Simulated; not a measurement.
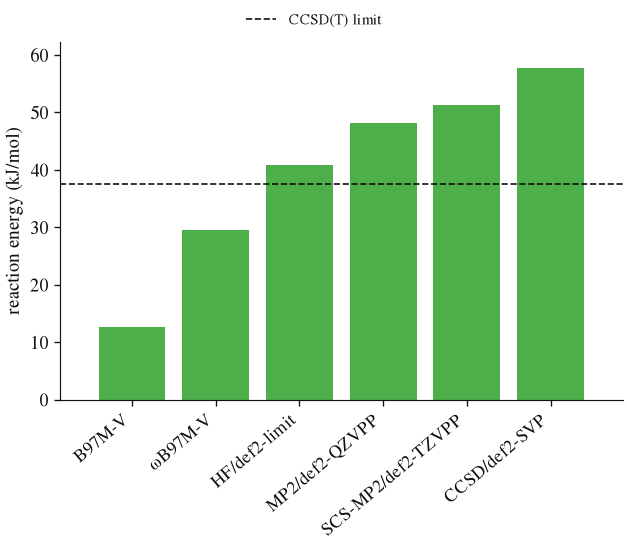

Electronic reaction energy of CH₄F₃NSi (CN[Si](F)(F)F) + Cl ([Cl]) [doublet] → CH₃F₃NSi (C[N][Si](F)(F)F) [doublet] + HCl (Cl) (SMILES in brackets) at several levels (functionals in def2-TZVPP unless a basis is named), isolated molecules at PBE0-D4 triple-zeta geometries, minima by their frequencies, no zero-point or thermal terms. The line is frozen-core CCSD(T) at the basis limit (MP2 extrapolated from triple and quadruple zeta, plus CCSD(T) less MP2 in a smaller set). The distance of MP2/def2-QZVPP, SCS-MP2/def2-TZVPP and CCSD/def2-SVP to the limit includes basis error.

Q: What range do the values span, the line included?

A: From 12.7 kJ/mol (B97M-V) to 57.7 kJ/mol (CCSD/def2-SVP).

Q: Give the values.

A:
| level | kJ/mol | less CCSD(T) limit |
| --- | --- | --- |
| B97M-V | 12.7 | −24.9 |
| ωB97M-V | 29.6 | −8.0 |
| HF/def2-limit | 40.8 | 3.3 |
| MP2/def2-QZVPP | 48.2 | 10.7 |
| SCS-MP2/def2-TZVPP | 51.2 | 13.7 |
| CCSD/def2-SVP | 57.7 | 20.1 |
| CCSD(T) limit | 37.5 | 0.0 |
